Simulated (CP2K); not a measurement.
# GFN1-xTB run of C4H6 (1,3-butadiene)

Aim: the vertical ionisation energy of C4H6 (1,3-butadiene) at GFN1-xTB, from 2 runs. 

The calculation is run with CP2K 2026.2.

3 further runs of the same task are left out: 3 set aside as unsound or not needed.

**1. Starting point**

The species is C4H6 (10 atoms), meant as a singlet with charge 0. SMILES: `C=CC=C`. Geometry: relaxed at PBE0-D4/def2-TZVP. This is one conformer, not always the lowest.

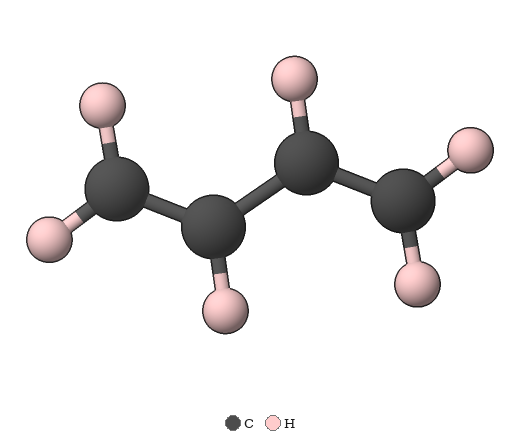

Viewed from a chosen angle; carbon dark grey, hydrogen pink.

**2. A single-point energy at GFN1-xTB**

The input, run.inp:

```
&GLOBAL
   PROJECT run
   RUN_TYPE ENERGY
   PRINT_LEVEL MEDIUM
&END GLOBAL

&FORCE_EVAL
   METHOD QS
   &DFT
      &QS
         METHOD XTB
         EPS_DEFAULT 1.0E-10
         &XTB
            GFN_TYPE TBLITE
            &TBLITE
               METHOD GFN1
            &END TBLITE
            CHECK_ATOMIC_CHARGES F
         &END XTB
      &END QS
      &POISSON
         PERIODIC NONE
         POISSON_SOLVER ANALYTIC
      &END POISSON
      &SCF
         SCF_GUESS ATOMIC
         EPS_SCF 1.0E-07
         MAX_SCF 150
         ADDED_MOS 2
         &DIAGONALIZATION
            ALGORITHM STANDARD
         &END DIAGONALIZATION
         &MIXING
            METHOD DIRECT_P_MIXING
            ALPHA 0.4
         &END MIXING
      &END SCF
      &PRINT
         &MOMENTS
            PERIODIC F
            REFERENCE COM
            MAX_MOMENT 1
         &END MOMENTS
         &MO ON
            ENERGIES T
            OCCUPATION_NUMBERS T
            NDIGITS 6
            &EACH
               QS_SCF 0
            &END EACH
            ADD_LAST NUMERIC
         &END MO
         &HIRSHFELD OFF
         &END HIRSHFELD
      &END PRINT
   &END DFT
   &SUBSYS
      &CELL
         ABC 20.2 19 20.1
         PERIODIC NONE
      &END CELL
      &COORD
         C      8.853000    10.322300     8.978250
         C      9.539300     9.958500    10.060350
         C     10.660800     9.041600    10.039450
         C     11.347000     8.677600    11.121650
         H      9.107000     9.938200     7.995450
         H      8.019700    11.011500     9.038250
         H      9.260900    10.360300    11.032450
         H     10.939300     8.639900     9.067350
         H     11.092700     9.061500    12.104550
         H     12.180300     7.988500    11.061650
      &END COORD
   &END SUBSYS
&END FORCE_EVAL
```

Launch:

```sh
$ OMP_NUM_THREADS=1 cp2k.psmp -i run.inp -o run.out
```

The program printed:

```text
CP2K| version string:                                       CP2K version 2026.2
 CP2K| Input file name                                                   run.inp

 GLOBAL| Basis set file name                                           BASIS_SET
 GLOBAL| Potential file name                                           POTENTIAL
 GLOBAL| Coordinate file name                                      __STD_INPUT__
 GLOBAL| Method name                                                        CP2K
 GLOBAL| Project name                                                        run
 GLOBAL| Run type                                                         ENERGY
 GLOBAL| FFT library                                                       FFTW3
 GLOBAL| Diagonalization library                                       ScaLAPACK
 GLOBAL| Global print level                                               MEDIUM
 GLOBAL| Total number of message passing processes                             1
 GLOBAL| Number of threads for this process                                    1
 GLOBAL| CPU model name                                                  UNKNOWN

 CELL| Volume [angstrom^3]:                                          7714.380000
 CELL| Vector a [angstrom]:      20.200     0.000     0.000   |a| =    20.200000
 CELL| Vector b [angstrom]:       0.000    19.000     0.000   |b| =    19.000000
 CELL| Vector c [angstrom]:       0.000     0.000    20.100   |c| =    20.100000
 CELL| Angle (b,c), alpha [degree]:                                    90.000000
 CELL| Angle (a,c), beta  [degree]:                                    90.000000
 CELL| Angle (a,b), gamma [degree]:                                    90.000000
 CELL| Numerically orthorhombic:                                             YES
 CELL| Periodicity                                                          NONE

 GENERATE|  Preliminary Number of Bonds generated:                             0
 GENERATE|  Achieved consistency in connectivity generation.

                  #####   #####        #     #   #     #       #
                 #     # #     #      #    ##### #     #   # #####  ####
                 #     # #           #       #   ###   #       #   #    #
                 #     #  #####     #        #   #  #  #   #   #   ######
                 #   # #       #   #         #   #   # #   #   #   #
                 #    #  #     #  #          #   #  #  # # #   #    #   #
                  #### #  #####  #           #   ###   ##  #   #     ###

                                   GFN1-xTB
                                 Version 0.0
                            Johann V. Pototschnig

 xTB| Parameter file                                             xTB1_parameters
 xTB| Basis expansion STO-NG                                                   6
 xTB| Basis expansion STO-NG for Hydrogen                                      4
 xTB| Repulsive pair potential accuracy                               0.1000E-09
 xTB| Repulsive enhancement factor                                      0.000000
 xTB| Halogen interaction potential                                            T
 xTB| Halogen interaction potential cutoff radius                         20.000
 xTB| Nonbonded interactions                                                   F
 xTB| vdW potential type:                                              DFTD3(BJ)
 xTB| D3 Dispersion: Parameter                                         dftd3.dat
 xTB| Huckel constants ks kp kd                        1.850     2.250     2.000
 xTB| Huckel constants ksp k2sh                                  2.080     2.850
 xTB| Mataga-Nishimoto exponent                                            2.000
 xTB| Repulsion potential exponent                                         1.500
 xTB| Coordination number scaling kcn(s) kcn(p) kc     0.006    -0.003    -0.005
 xTB| Electronegativity scaling                                           -0.007
 xTB| Halogen potential scaling kxr kx2                          1.300     0.440
 xTB| SCC mixer:                                                       AUTO
 xTB| tblite accuracy:                                                 1.000E+00
 xTB| tblite SCC mixer damping:                                            0.400
 xTB| tblite SCC mixer iterations:                                           250
 xTB| tblite SCC mixer memory:                                               250
 xTB| tblite SCC mixer solver:                                         GVD
 xTB| tblite SCC mixer omega0:                                         1.000E-02
 xTB| tblite SCC mixer min weight:                                     1.000E+00
 xTB| tblite SCC mixer max weight:                                     1.000E+05
 xTB| tblite SCC mixer weight factor:                                  1.000E-02

 ATOMIC KIND INFORMATION

  1. Atomic kind: C                                     Number of atoms:       4

     Orbital Basis Set                                                 C _STO-6G

       Number of orbital shell sets:                                           2
       Number of orbital shells:                                               2
       Number of primitive Cartesian functions:                               12
       Number of Cartesian basis functions:                                    4
       Number of spherical basis functions:                                    4
       Norm type:                                                              3

     AE Potential information for                                         Carbon
       Gaussian exponent of the core charge distribution:               3.373250
       Electronic configuration (s p d ...):                       2   2   0   0

  2. Atomic kind: H                                     Number of atoms:       6

     Orbital Basis Set                                                 H _STO-7G

       Number of orbital shell sets:                                           2
       Number of orbital shells:                                               2
       Number of primitive Cartesian functions:                               11
       Number of Cartesian basis functions:                                    2
       Number of spherical basis functions:                                    2
       Norm type:                                                              3

     AE Potential information for                                       Hydrogen
       Gaussian exponent of the core charge distribution:              12.500000
       Electronic configuration (s p d ...):                       1   0   0   0

 MOLECULE KIND INFORMATION

 All atoms are their own molecule, skipping detailed information

 TOTAL NUMBERS AND MAXIMUM NUMBERS

  Total number of            - Atomic kinds:                                   2
                             - Atoms:                                         10
                             - Shell sets:                                    20
                             - Shells:                                        20
                             - Primitive Cartesian functions:                114
                             - Cartesian basis functions:                     28
                             - Spherical basis functions:                     28

  Maximum angular momentum of the orbital basis functions:                     1

 MODULE QUICKSTEP: ATOMIC COORDINATES IN ANGSTROM

   Atom Kind Element         X             Y             Z       Z(eff)     Mass
      1    1 C     6      8.853000     10.322300      8.978250   4.0000  12.0107
      2    1 C     6      9.539300      9.958500     10.060350   4.0000  12.0107
      3    1 C     6     10.660800      9.041600     10.039450   4.0000  12.0107
      4    1 C     6     11.347000      8.677600     11.121650   4.0000  12.0107
      5    2 H     1      9.107000      9.938200      7.995450   1.0000   1.0079
      6    2 H     1      8.019700     11.011500      9.038250   1.0000   1.0079
      7    2 H     1      9.260900     10.360300     11.032450   1.0000   1.0079
      8    2 H     1     10.939300      8.639900      9.067350   1.0000   1.0079
      9    2 H     1     11.092700      9.061500     12.104550   1.0000   1.0079
     10    2 H     1     12.180300      7.988500     11.061650   1.0000   1.0079

 SCF PARAMETERS         Density guess:                                    ATOMIC
                        --------------------------------------------------------
                        max_scf:                                             150
                        max_scf_history:                                       0
                        max_diis:                                              4
                        --------------------------------------------------------
                        eps_scf:                                        1.00E-07
                        eps_scf_history:                                0.00E+00
                        eps_diis:                                       1.00E-01
                        eps_eigval:                                     1.00E-05
                        --------------------------------------------------------
                        level_shift [a.u.]:                             0.000000
                        added MOs                                        17    0
                        --------------------------------------------------------
                        Mixing method:                           DIRECT_P_MIXING
                        --------------------------------------------------------
                        Smear method:                                FERMI_DIRAC
                        Electronic temperature [K]:                        300.0
                        Electronic temperature [a.u.]:                  9.50E-04
                        Accuracy threshold:                             1.00E-06
                        --------------------------------------------------------
                        No outer SCF

 PW_GRID| Information for grid number                                          1
 PW_GRID| Cutoff [a.u.]                                                      1.0
 PW_GRID| spherical cutoff:                                                   NO
 PW_GRID|   Bounds   1             -9       8                Points:          18
 PW_GRID|   Bounds   2             -9       8                Points:          18
 PW_GRID|   Bounds   3             -9       8                Points:          18
 PW_GRID| Volume element (a.u.^3)   8.926         Volume (a.u.^3)     52059.2173
 PW_GRID| Grid span                                                    FULLSPACE

 POISSON| Solver                                                        ANALYTIC
 POISSON| Periodicity                                                       NONE

 Extrapolation method: initial_guess

 Number of electrons:                                                         22
 Number of occupied orbitals:                                                 11
 Number of molecular orbitals:                                                28

 Number of orbital functions:                                                 28
 Number of independent orbital functions:                                     28

 SCF WAVEFUNCTION OPTIMIZATION

  Step     Update method      Time    Convergence         Total energy    Change
  ------------------------------------------------------------------------------
     1 TBLite/Diag 0.40E+00    0.0     0.02778144       -11.6263338753 -1.16E+01
     2 TBLite/Diag 0.40E+00    0.0     0.02175213       -11.6271916682 -8.58E-04
     3 TBLite/Diag 0.40E+00    0.0     0.00423754       -11.6272425130 -5.08E-05
     4 TBLite/Diag 0.40E+00    0.0     0.00042607       -11.6272428651 -3.52E-07
     5 TBLite/Diag 0.40E+00    0.0     0.00002280       -11.6272428656 -4.84E-10
     6 TBLite/Diag 0.40E+00    0.0     0.00000666       -11.6272428656 -4.93E-11
     7 TBLite/Diag 0.40E+00    0.0     0.00000153       -11.6272428656 -1.12E-12
     8 TBLite/Diag 0.40E+00    0.0     0.00000094       -11.6272428656 -9.01E-13
     9 TBLite/Diag 0.40E+00    0.0     0.00000007       -11.6272428656  3.55E-15

  *** SCF run converged in     9 steps ***

  Core Hamiltonian energy:                                    -11.84258128316336
  Repulsive potential energy:                                   0.21769329301827
  Electrostatic energy:                                         0.00035504672880
  Self-consistent dispersion energy:                            0.00000000000000
  Non-self consistent dispersion energy:                       -0.00270992219495
  Correction for halogen bonding:                               0.00000000000000
  Electronic entropic energy:                                  -0.00000000000000
  Fermi energy:                                                -0.31715948674562

  Total energy:                                               -11.62724286561124
  Total energy (extrapolated to T->0):                        -11.62724286561124

 MULLIKEN POPULATION ANALYSIS

  # Atom   Element   Kind        Atomic population                    Net charge
       1     C          1                 4.071492                     -0.071492
       2     C          1                 4.019232                     -0.019232
       3     C          1                 4.019242                     -0.019242
       4     C          1                 4.071498                     -0.071498
       5     H          2                 0.968996                      0.031004
       6     H          2                 0.967211                      0.032789
       7     H          2                 0.973064                      0.026936
       8     H          2                 0.973060                      0.026940
       9     H          2                 0.969003                      0.030997
      10     H          2                 0.967202                      0.032798
 # Total charge                          22.000000                      0.000000

 TB_DIPOLE| Dipole type                                             non-periodic
 TB_DIPOLE| Ref. Point [Bohr]      19.08627238      17.95239474      18.99161119
 TB_DIPOLE| Moment [a.u.]          -0.00000500      -0.00000706      -0.00002136
 TB_DIPOLE| Moment [Debye]         -0.00001272      -0.00001795      -0.00005430
 TB_DIPOLE| Derivative [a.u.]       0.00000000       0.00000000       0.00000000

 MO| EIGENVALUES AND OCCUPATION NUMBERS
 MO|
 MO|  Index      Eigenvalue [a.u.]        Eigenvalue [eV]             Occupation
 MO|      1              -0.653786             -17.790435               2.000000
 MO|      2              -0.641295             -17.450524               2.000000
 MO|      3              -0.604523             -16.449916               2.000000
 MO|      4              -0.594736             -16.183589               2.000000
 MO|      5              -0.551752             -15.013942               2.000000
 MO|      6              -0.547753             -14.905127               2.000000
 MO|      7              -0.501014             -13.633296               2.000000
 MO|      8              -0.498998             -13.578438               2.000000
 MO|      9              -0.484436             -13.182170               2.000000
 MO|     10              -0.472597             -12.860016               2.000000
 MO|     11              -0.421740             -11.476126               2.000000
 MO|     12              -0.284233              -7.734386               0.000000
 MO|     13              -0.181693              -4.944127               0.000000
 MO|     14              -0.118446              -3.223066               0.000000
 MO|     15              -0.104213              -2.835791               0.000000
 MO|     16              -0.104152              -2.834111               0.000000
 MO|     17              -0.075621              -2.057741               0.000000
 MO|     18              -0.062869              -1.710758               0.000000
 MO|     19              -0.042204              -1.148417               0.000000
 MO|     20               0.150846               4.104729               0.000000
 MO|     21               0.243437               6.624263               0.000000
 MO|     22               0.252327               6.866169               0.000000
 MO|     23               0.307772               8.374915               0.000000
 MO|     24               0.322457               8.774497               0.000000
 MO|     25               0.454840              12.376834               0.000000
 MO|     26               0.463115              12.601993               0.000000
 MO|     27               0.532712              14.495844               0.000000
 MO|     28               0.643333              17.505983               0.000000
 MO| Sum:                                                              22.000000
 MO| E(Fermi):           -0.317159 a.u.         -8.630349 eV
 MO| Band gap:            0.137506 a.u.          3.741740 eV

 ENERGY| Total FORCE_EVAL ( QS ) energy [hartree]            -11.627242865611240

 MEMORY| Estimated peak process memory [MiB]                                 143

 -------------------------------------------------------------------------------
 ----                             MULTIGRID INFO                            ----
 -------------------------------------------------------------------------------
 total grid count     :           552              cutoff [a.u.]            1.00

 -------------------------------------------------------------------------------
 -                                                                             -
 -                                T I M I N G                                  -
 -                                                                             -
 -------------------------------------------------------------------------------
 SUBROUTINE                       CALLS  ASD         SELF TIME        TOTAL TIME
                                MAXIMUM       AVERAGE  MAXIMUM  AVERAGE  MAXIMUM
 CP2K                                 1  1.0    0.002    0.002    0.018    0.018
 qs_energies                          1  2.0    0.000    0.000    0.012    0.012
 scf_env_do_scf                       1  3.0    0.000    0.000    0.010    0.010
 scf_env_do_scf_inner_loop            9  4.0    0.000    0.000    0.010    0.010
 qs_scf_new_mos                       9  5.0    0.000    0.000    0.008    0.008
 calculate_dm_sparse                 10  6.0    0.000    0.000    0.005    0.005
 cp_dbcsr_plus_fm_fm_t               10  7.0    0.000    0.000    0.005    0.005
 dbcsr_multiply_generic              10  8.0    0.000    0.000    0.004    0.004
 qs_init_subsys                       1  2.0    0.001    0.001    0.003    0.003
 copy_dbcsr_to_fm                    19  6.3    0.000    0.000    0.002    0.002
 make_m2s                            20  9.0    0.000    0.000    0.002    0.002
 dbcsr_complete_redistribute         39  8.2    0.001    0.001    0.002    0.002
 eigensolver                         10  6.0    0.000    0.000    0.001    0.001
 qs_diis_b_step                       8  6.0    0.000    0.000    0.001    0.001
 init_scf_run                         1  3.0    0.000    0.000    0.001    0.001
 -------------------------------------------------------------------------------

 -------------------------------------------------------------------------------
```

Run time: 0.2 s. Hardware: 1 thread of Arm Neoverse V2, shared host.

(Part 1 of 2 ends here.)
